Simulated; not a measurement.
# Geometry relaxation of SnO (part 1 of 2)

System: SnO (slab, 8 atoms in the cell).
Method: DFT PBE+D3(BJ), scalar-relativistic, plane waves, PAW, no spin polarisation.

The input holds or restrains some coordinates. Forces given for the steps count only the free coordinates. Figures and captions count atoms from 1; the log counts them from 0 in places.

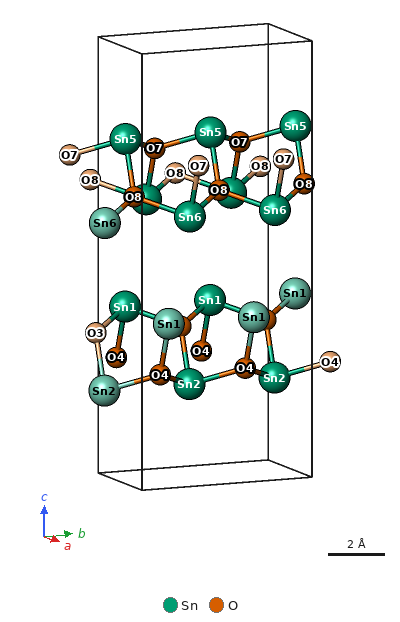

*The structure as given in the input (ball-and-stick view of the 1 × 2 repeat of the cell, with the vacuum cut short, seen slightly off an axis; neighbours outside the cell are drawn fainter; atoms are numbered from 1 in the order of the input). An atom can appear more than once, as a periodic image.*

Near neighbours in the periodic cell (some may lie outside the picture): Sn has 3 O at 2.15 to 2.17 Å; O has 3 Sn at 2.15 to 2.17 Å.

The input
```yaml
crystal:
  lattice:
    - [3.9330717442, 0.0, 0.0]
    - [0.0, 3.377583, 0.0]
    - [0.0, 0.0, 22.829212612]
  atoms:
    - { symbol: Sn, position: [0.1286298815, 0.25, 0.313761846] }
    - { symbol: Sn, position: [0.6286298815, 0.75, 0.1971158654] }
    - { symbol: O, position: [0.4313701185, 0.75, 0.2849211366] }
    - { symbol: O, position: [-0.0686298815, 0.25, 0.22598766] }
    - { symbol: Sn, position: [1.4619632148, 1.0833333333, 0.595557108] }
    - { symbol: Sn, position: [0.9619632148, 0.5833333333, 0.4789128394] }
    - { symbol: O, position: [1.1592229778, 0.5833333333, 0.5666840304] }
    - { symbol: O, position: [1.6592229778, 1.0833333333, 0.5077550125] }
basis:
  ecutwfc: 420
kpoints:
  mp_grid: { grid: [7, 8, 1] }
hamiltonian:
  xc: pbe
  dispersion: d3bj
scf:
  occupations: { method: gaussian, width: 0.05 }
output:
  forces: true
  eigenvalues: true
relax:
  adjacent_minimum: "off"
  f_tol: 0.003
  max_steps: 20
  constraints: [{ site: 1 }, { sites: [0, 2, 3, 4, 5, 6, 7], fix: xy }]
efield:
  axis: 3
  dipole_correction: true
  ramp_width: 0.04
```

Hardware: 2 threads of Intel Xeon (Granite Rapids), 32 GiB of memory available, shared host.

Launched with:
```bash
dft run input.yaml --threads 2 --pin off --max-ram 6144MiB --backend cpu --events-out ev --progress --plain --runs-dir out
```

Output
```
Engine: dft, x86_64-unknown-linux-gnu
Pseudopotentials: kind: paw
Pseudopotential: Sn, paw, valence charge 14, recommended cutoff 420 eV (normal), Sn.paw
Pseudopotential: O, paw, valence charge 6, recommended cutoff 420 eV (normal), O.paw
Functional definition: PBE
  parameter kappa = 0.804
  parameter beta = 0.06672455060314922
  exchange = pbe_x(kappa = kappa, mu = beta*pi^2/3)
  correlation = pbe_c(beta = beta)
Crystal: 8 atoms, lattice volume = 303.270 Å³
Basis set: ecut = 420 eV, 5987 PW (Γ), exchange–correlation on 54×48×320 points (8 copies of the dense FFT grid, shifted against one another)
Bands: 48, of which v1, the nominal top of the filled ones, is band 40 counted from 1 (39 counted from 0)
Symmetry: 1 space group operations
k-points: 29 of 56 (time reversal used)
Non-local potential: Sn, projectors of the file, l = 0: 2, l = 1: 2, l = 2: 2, l = 3: 2
Non-local potential: O, projectors of the file, l = 0: 2, l = 1: 2, l = 2: 1
PAW form: soft (Blöchl's): semilocal exchange-correlation on the pseudo side does not see the compensation charge
PAW one-centre angular grid: Sn, 590 points (default); XC on 64 Gauss nodes
PAW one-centre angular grid: O, 110 points (default); XC on 64 Gauss nodes
Initial density: superposition of atomic densities (neutral atoms: chi_scale 0, normalization atom), corrected by the library's trained network
Initial wavefunctions: pseudopotential atomic-orbital guess
Functional: x = pbe(κ = 0.804, μ = 0.2195149727645171), c = pbe(β = 0.06672455060314922)
SCF iter   1: F=—  HF=-26367.479220 eV  |F-HF|=—  |Δ(HF+E_count)|=         —  Δρ=2.15e-3  dr2=5.36e-2  ethr=1.77e-3  p=0.000 e·Å  D=1.92e-7 V/Å  ΔV_dip=-0.00 eV  dr2_dipole=6.79e-10  V_vac-E_F(+/−)=3.83/3.83 eV  ⟨swp⟩=7.0  Hψ=5748  notcnv=0
efield: sawtooth ramp at fractional position 0.8763 (placed from the atoms, in the widest stretch of the axis that holds none; the zero of the levels goes with the place), width 0.0400; the density the first Hamiltonian is built on has a dipole p = 0.000 e·Å; the dipole correction subtracts the counter field D = 1.92e-7 V/Å, which shifts the + side's vacuum level by -0.00 eV against the − side's; the planar-averaged density in the ramp window peaks in size at 5.0e-5 e/Å³
preconditioner: auto → Resta (q_TF=auto, 2.185 Å⁻¹)  ε∞=2.2  [insulator: Δε(μ)=2.001 eV  Ē_g=17.450 eV  σ=0.050 eV  W_gap=1.00  n_scr=54 (ndim 8)  ℏωp=19.1 eV  f_vac=0.470  D(μ)=0.00/eV (n_scr^D=0)  ε∞_Penn≈2.2  vacuum switching on, ρ_ref=2.2e-2 e/Å³]
SCF iter   2: F=—  HF=-26367.476146 eV  |F-HF|=—  |Δ(HF+E_count)|=   3.07e-3  Δρ=2.02e-3  dr2=1.30e-2  ethr=6.70e-5  p=0.000 e·Å  D=5.68e-6 V/Å  ΔV_dip=-0.00 eV  dr2_dipole=8.82e-10  V_vac-E_F(+/−)=4.20/4.20 eV  ⟨swp⟩=3.1  Hψ=2855  notcnv=0  defer=88
SCF iter   3: F=—  HF=-26367.474169 eV  |F-HF|=—  |Δ(HF+E_count)|=   1.98e-3  Δρ=5.98e-4  dr2=1.19e-3  ethr=1.62e-5  p=0.000 e·Å  D=1.34e-7 V/Å  ΔV_dip=-0.00 eV  dr2_dipole=3.10e-11  V_vac-E_F(+/−)=4.14/4.14 eV  ⟨swp⟩=2.0  Hψ=1847  notcnv=0  defer=88
SCF iter   4: F=—  HF=-26367.474407 eV  |F-HF|=—  |Δ(HF+E_count)|=   2.38e-4  Δρ=2.80e-4  dr2=2.68e-4  ethr=1.49e-6  p=0.000 e·Å  D=1.32e-6 V/Å  ΔV_dip=-0.00 eV  dr2_dipole=6.00e-11  V_vac-E_F(+/−)=4.17/4.17 eV  ⟨swp⟩=2.0  Hψ=1767  notcnv=0  defer=88
SCF iter   5: F=—  HF=-26367.474486 eV  |F-HF|=—  |Δ(HF+E_count)|=   7.81e-5  Δρ=1.04e-4  dr2=3.20e-5  ethr=3.35e-7  p=-0.000 e·Å  D=-9.81e-7 V/Å  ΔV_dip=0.00 eV  dr2_dipole=2.01e-11  V_vac-E_F(+/−)=4.20/4.20 eV  ⟨swp⟩=2.0  Hψ=1796  notcnv=0  defer=88
SCF iter   6: F=—  HF=-26367.474503 eV  |F-HF|=—  |Δ(HF+E_count)|=   1.73e-5  Δρ=5.28e-5  dr2=7.79e-6  ethr=4.01e-8  p=-0.000 e·Å  D=-6.56e-8 V/Å  ΔV_dip=0.00 eV  dr2_dipole=2.51e-11  V_vac-E_F(+/−)=4.20/4.20 eV  ⟨swp⟩=2.0  Hψ=1876  notcnv=0  defer=88
SCF iter   7: F=—  HF=-26367.474504 eV  |F-HF|=—  |Δ(HF+E_count)|=   1.26e-6  Δρ=1.74e-5  dr2=9.40e-7  ethr=9.73e-9  p=-0.000 e·Å  D=-1.18e-6 V/Å  ΔV_dip=0.00 eV  dr2_dipole=4.22e-12  V_vac-E_F(+/−)=4.20/4.20 eV  ⟨swp⟩=2.0  Hψ=1764  notcnv=0  defer=88
SCF iter   8: F=-26367.474505 eV  HF=-26367.474505 eV  |F-HF|=1.04e-7  |Δ(HF+E_count)|=   6.73e-7  Δρ=4.47e-6  dr2=5.04e-8  ethr=2.81e-10  p=-0.000 e·Å  D=-6.53e-7 V/Å  ΔV_dip=0.00 eV  dr2_dipole=1.26e-12  V_vac-E_F(+/−)=4.20/4.20 eV  ⟨swp⟩=12.9  Hψ=6847  notcnv=0
SCF 1 converged in 8 iterations: F = -26367.474505 eV  dr2 = 5.04e-8
  greatest PAW one-centre occupation: 0.993 electrons in one spin orbital (limit 2), on the Sn atom at site 1 (counted from 0), in its partial waves of l = 2
relax step   1: F+E_penalty+E_count = -26367.47450486 eV  Δ(F+E_penalty+E_count) = +0.000e0 eV  max|allowed force component| = 1.517e-2 eV/Å  Δτ_max = 0.0000 Å  (8 SCF iters, dr2 threshold 2.25e-7 eV, accepted)
Initial density: handed on by an earlier stage of this run
Initial wavefunctions: those handed on with the density
iter 1 solved again at ethr=5.73e-6 eV; its pass at ethr=3.10e-3 eV (dr2=4.58e-3 eV) is discarded
SCF iter   1: F=—  HF=-26367.475931 eV  |F-HF|=—  |Δ(HF+E_count)|=         —  Δρ=1.39e-3  dr2=4.64e-3  ethr=5.73e-6  p=-0.000 e·Å  D=-6.15e-7 V/Å  ΔV_dip=0.00 eV  dr2_dipole=1.35e-5  V_vac-E_F(+/−)=4.19/4.19 eV  ⟨swp⟩=2.0  Hψ=4096  notcnv=0  defer=88
efield: sawtooth ramp at fractional position 0.8763 (handed on by an earlier solve), width 0.0400; the density the first Hamiltonian is built on has a dipole p = -0.000 e·Å; the dipole correction subtracts the counter field D = -6.15e-7 V/Å, which shifts the + side's vacuum level by +0.00 eV against the − side's; the planar-averaged density in the ramp window peaks in size at 1.2e-6 e/Å³
preconditioner: auto → Resta (q_TF=auto, 2.185 Å⁻¹)  ε∞=2.2  [insulator: Δε(μ)=1.997 eV  Ē_g=17.488 eV  σ=0.050 eV  W_gap=1.00  n_scr=54 (ndim 8)  ℏωp=19.1 eV  f_vac=0.470  D(μ)=0.00/eV (n_scr^D=0)  ε∞_Penn≈2.2  vacuum switching on, ρ_ref=2.2e-2 e/Å³]
SCF iter   2: F=—  HF=-26367.474794 eV  |F-HF|=—  |Δ(HF+E_count)|=   1.14e-3  Δρ=7.00e-4  dr2=9.75e-4  ethr=5.73e-6  p=-0.001 e·Å  D=-7.01e-4 V/Å  ΔV_dip=0.02 eV  dr2_dipole=3.62e-6  V_vac-E_F(+/−)=4.21/4.19 eV  ⟨swp⟩=2.0  Hψ=1671  notcnv=0  defer=88
SCF iter   3: F=—  HF=-26367.474722 eV  |F-HF|=—  |Δ(HF+E_count)|=   7.24e-5  Δρ=3.85e-4  dr2=4.09e-4  ethr=1.22e-6  p=0.002 e·Å  D=9.34e-4 V/Å  ΔV_dip=-0.02 eV  dr2_dipole=1.64e-5  V_vac-E_F(+/−)=4.18/4.20 eV  ⟨swp⟩=2.0  Hψ=1884  notcnv=0  defer=88
SCF iter   4: F=—  HF=-26367.474646 eV  |F-HF|=—  |Δ(HF+E_count)|=   7.58e-5  Δρ=1.22e-4  dr2=2.98e-5  ethr=5.11e-7  p=0.000 e·Å  D=1.15e-4 V/Å  ΔV_dip=-0.00 eV  dr2_dipole=6.24e-8  V_vac-E_F(+/−)=4.19/4.19 eV  ⟨swp⟩=2.0  Hψ=1855  notcnv=0  defer=88
SCF iter   5: F=—  HF=-26367.474585 eV  |F-HF|=—  |Δ(HF+E_count)|=   6.06e-5  Δρ=2.75e-5  dr2=6.04e-6  ethr=3.72e-8  p=-0.000 e·Å  D=-1.18e-4 V/Å  ΔV_dip=0.00 eV  dr2_dipole=1.19e-6  V_vac-E_F(+/−)=4.20/4.19 eV  ⟨swp⟩=2.0  Hψ=1855  notcnv=0  defer=88
SCF iter   6: F=—  HF=-26367.474649 eV  |F-HF|=—  |Δ(HF+E_count)|=   6.41e-5  Δρ=8.93e-6  dr2=1.72e-7  ethr=7.55e-9  p=0.000 e·Å  D=1.08e-4 V/Å  ΔV_dip=-0.00 eV  dr2_dipole=1.27e-8  V_vac-E_F(+/−)=4.19/4.20 eV  ⟨swp⟩=2.0  Hψ=1635  notcnv=0  defer=88
SCF iter   7: F=—  HF=-26367.474649 eV  |F-HF|=—  |Δ(HF+E_count)|=   1.22e-7  Δρ=4.73e-6  dr2=8.89e-8  ethr=2.15e-10  p=0.000 e·Å  D=6.48e-5 V/Å  ΔV_dip=-0.00 eV  dr2_dipole=1.52e-8  V_vac-E_F(+/−)=4.19/4.19 eV  ⟨swp⟩=2.9  Hψ=2715  notcnv=0  defer=88
SCF iter   8: F=-26367.474649 eV  HF=-26367.474649 eV  |F-HF|=2.38e-9  |Δ(HF+E_count)|=   1.63e-9  Δρ=1.64e-6  dr2=7.84e-9  ethr=1.80e-11  p=0.000 e·Å  D=8.65e-5 V/Å  ΔV_dip=-0.00 eV  dr2_dipole=3.10e-12  V_vac-E_F(+/−)=4.19/4.20 eV  ⟨swp⟩=11.7  Hψ=6723  notcnv=0
SCF 2 converged in 8 iterations: F = -26367.474649 eV  dr2 = 7.84e-9
relax step   2: F+E_penalty+E_count = -26367.47464934 eV  Δ(F+E_penalty+E_count) = -1.445e-4 eV  max|allowed force component| = 1.037e-2 eV/Å  Δτ_max = 0.0251 Å  (8 SCF iters, accepted)
SCF iter   1: F=—  HF=-26367.474826 eV  |F-HF|=—  |Δ(HF+E_count)|=         —  Δρ=4.75e-4  dr2=5.59e-4  ethr=6.68e-6  p=0.000 e·Å  D=8.65e-5 V/Å  ΔV_dip=-0.00 eV  dr2_dipole=2.86e-6  V_vac-E_F(+/−)=4.19/4.19 eV  ⟨swp⟩=2.0  Hψ=2678  notcnv=0  defer=88
efield: sawtooth ramp at fractional position 0.8763 (handed on by an earlier solve), width 0.0400; the density the first Hamiltonian is built on has a dipole p = 0.000 e·Å; the dipole correction subtracts the counter field D = 8.65e-5 V/Å, which shifts the + side's vacuum level by -0.00 eV against the − side's; the planar-averaged density in the ramp window peaks in size at 1.1e-6 e/Å³
preconditioner: auto → Resta (q_TF=auto, 2.185 Å⁻¹)  ε∞=2.2  [insulator: Δε(μ)=1.996 eV  Ē_g=17.485 eV  σ=0.050 eV  W_gap=1.00  n_scr=54 (ndim 8)  ℏωp=19.1 eV  f_vac=0.470  D(μ)=0.00/eV (n_scr^D=0)  ε∞_Penn≈2.2  vacuum switching on, ρ_ref=2.2e-2 e/Å³]
SCF iter   2: F=—  HF=-26367.474691 eV  |F-HF|=—  |Δ(HF+E_count)|=   1.35e-4  Δρ=2.40e-4  dr2=1.17e-4  ethr=6.99e-7  p=-0.000 e·Å  D=-2.63e-4 V/Å  ΔV_dip=0.01 eV  dr2_dipole=4.72e-7  V_vac-E_F(+/−)=4.20/4.19 eV  ⟨swp⟩=2.1  Hψ=1933  notcnv=0  defer=88
SCF iter   3: F=—  HF=-26367.474681 eV  |F-HF|=—  |Δ(HF+E_count)|=   1.03e-5  Δρ=1.33e-4  dr2=4.87e-5  ethr=1.47e-7  p=0.001 e·Å  D=3.51e-4 V/Å  ΔV_dip=-0.01 eV  dr2_dipole=1.95e-6  V_vac-E_F(+/−)=4.19/4.20 eV  ⟨swp⟩=2.0  Hψ=1884  notcnv=0  defer=88
SCF iter   4: F=—  HF=-26367.474609 eV  |F-HF|=—  |Δ(HF+E_count)|=   7.19e-5  Δρ=4.24e-5  dr2=3.54e-6  ethr=6.09e-8  p=0.000 e·Å  D=5.93e-5 V/Å  ΔV_dip=-0.00 eV  dr2_dipole=2.30e-8  V_vac-E_F(+/−)=4.19/4.19 eV  ⟨swp⟩=2.0  Hψ=1868  notcnv=0  defer=88
SCF iter   5: F=—  HF=-26367.474676 eV  |F-HF|=—  |Δ(HF+E_count)|=   6.71e-5  Δρ=1.14e-5  dr2=8.07e-7  ethr=4.43e-9  p=-0.000 e·Å  D=-4.17e-5 V/Å  ΔV_dip=0.00 eV  dr2_dipole=1.86e-7  V_vac-E_F(+/−)=4.20/4.19 eV  ⟨swp⟩=2.0  Hψ=1856  notcnv=0  defer=88
SCF iter   6: F=—  HF=-26367.474676 eV  |F-HF|=—  |Δ(HF+E_count)|=   9.42e-8  Δρ=3.28e-6  dr2=2.95e-8  ethr=1.01e-9  p=0.000 e·Å  D=4.82e-5 V/Å  ΔV_dip=-0.00 eV  dr2_dipole=3.23e-9  V_vac-E_F(+/−)=4.19/4.19 eV  ⟨swp⟩=2.0  Hψ=1651  notcnv=0  defer=88
SCF iter   7: F=—  HF=-26367.474676 eV  |F-HF|=—  |Δ(HF+E_count)|=   1.23e-8  Δρ=1.92e-6  dr2=1.11e-8  ethr=1.12e-11  p=0.000 e·Å  D=3.47e-5 V/Å  ΔV_dip=-0.00 eV  dr2_dipole=3.29e-10  V_vac-E_F(+/−)=4.19/4.19 eV  ⟨swp⟩=11.9  Hψ=6512  notcnv=0
SCF iter   8: F=-26367.474676 eV  HF=-26367.474676 eV  |F-HF|=1.06e-10  |Δ(HF+E_count)|=  7.06e-10  Δρ=6.92e-7  dr2=1.12e-9  ethr=1.12e-11  p=0.000 e·Å  D=3.66e-5 V/Å  ΔV_dip=-0.00 eV  dr2_dipole=3.28e-11  V_vac-E_F(+/−)=4.19/4.19 eV  ⟨swp⟩=5.3  Hψ=4587  notcnv=0
SCF 3 converged in 8 iterations: F = -26367.474676 eV  dr2 = 1.12e-9
relax step   3: F+E_penalty+E_count = -26367.47467616 eV  Δ(F+E_penalty+E_count) = -2.681e-5 eV  max|allowed force component| = 3.104e-3 eV/Å  Δτ_max = 0.0088 Å  (8 SCF iters, accepted)
SCF iter   1: F=—  HF=-26367.474678 eV  |F-HF|=—  |Δ(HF+E_count)|=         —  Δρ=3.39e-5  dr2=3.79e-6  ethr=3.24e-8  p=0.000 e·Å  D=3.66e-5 V/Å  ΔV_dip=-0.00 eV  dr2_dipole=7.76e-8  V_vac-E_F(+/−)=4.19/4.19 eV  ⟨swp⟩=2.0  Hψ=2496  notcnv=0
efield: sawtooth ramp at fractional position 0.8763 (handed on by an earlier solve), width 0.0400; the density the first Hamiltonian is built on has a dipole p = 0.000 e·Å; the dipole correction subtracts the counter field D = 3.66e-5 V/Å, which shifts the + side's vacuum level by -0.00 eV against the − side's; the planar-averaged density in the ramp window peaks in size at 1.1e-6 e/Å³
preconditioner: auto → Resta (q_TF=auto, 2.185 Å⁻¹)  ε∞=2.2  [insulator: Δε(μ)=1.994 eV  Ē_g=17.484 eV  σ=0.050 eV  W_gap=1.00  n_scr=54 (ndim 8)  ℏωp=19.1 eV  f_vac=0.470  D(μ)=0.00/eV (n_scr^D=0)  ε∞_Penn≈2.2  vacuum switching on, ρ_ref=2.2e-2 e/Å³]
SCF iter   2: F=—  HF=-26367.474677 eV  |F-HF|=—  |Δ(HF+E_count)|=   7.28e-7  Δρ=1.52e-5  dr2=5.76e-7  ethr=4.74e-9  p=-0.000 e·Å  D=-3.27e-5 V/Å  ΔV_dip=0.00 eV  dr2_dipole=1.49e-8  V_vac-E_F(+/−)=4.20/4.20 eV  ⟨swp⟩=2.0  Hψ=1934  notcnv=0
SCF iter   3: F=—  HF=-26367.474677 eV  |F-HF|=—  |Δ(HF+E_count)|=   9.15e-8  Δρ=7.36e-6  dr2=1.36e-7  ethr=7.20e-10  p=0.000 e·Å  D=1.99e-5 V/Å  ΔV_dip=-0.00 eV  dr2_dipole=1.23e-8  V_vac-E_F(+/−)=4.19/4.20 eV  ⟨swp⟩=2.0  Hψ=1834  notcnv=0
SCF iter   4: F=—  HF=-26367.474677 eV  |F-HF|=—  |Δ(HF+E_count)|=   9.59e-9  Δρ=2.07e-6  dr2=9.73e-9  ethr=1.70e-10  p=-0.000 e·Å  D=-5.88e-6 V/Å  ΔV_dip=0.00 eV  dr2_dipole=1.06e-9  V_vac-E_F(+/−)=4.20/4.20 eV  ⟨swp⟩=2.0  Hψ=1665  notcnv=0
SCF iter   5: F=-26367.474677 eV  HF=-26367.474677 eV  |F-HF|=7.05e-9  |Δ(HF+E_count)|=   2.11e-9  Δρ=1.47e-6  dr2=7.77e-9  ethr=1.12e-11  p=0.000 e·Å  D=4.66e-6 V/Å  ΔV_dip=-0.00 eV  dr2_dipole=5.06e-10  V_vac-E_F(+/−)=4.20/4.20 eV  ⟨swp⟩=8.2  Hψ=5337  notcnv=0
SCF 4 converged in 5 iterations: F = -26367.474677 eV  dr2 = 7.77e-9
  greatest PAW one-centre occupation: 0.993 electrons in one spin orbital (limit 2), on the Sn atom at site 4 (counted from 0), in its partial waves of l = 2
relax step   4: F+E_penalty+E_count = -26367.47467673 eV  Δ(F+E_penalty+E_count) = -5.772e-7 eV  max|allowed force component| = 5.963e-4 eV/Å  Δτ_max = 0.0007 Å  (5 SCF iters, accepted)
```

Timing: the PBE+D3(BJ) relaxation behind this (8 atoms in its input) needed 36 s of wall time on 2 threads of Intel Xeon 6975P-C (Granite Rapids). The machine was shared with other jobs. The program was a development build.
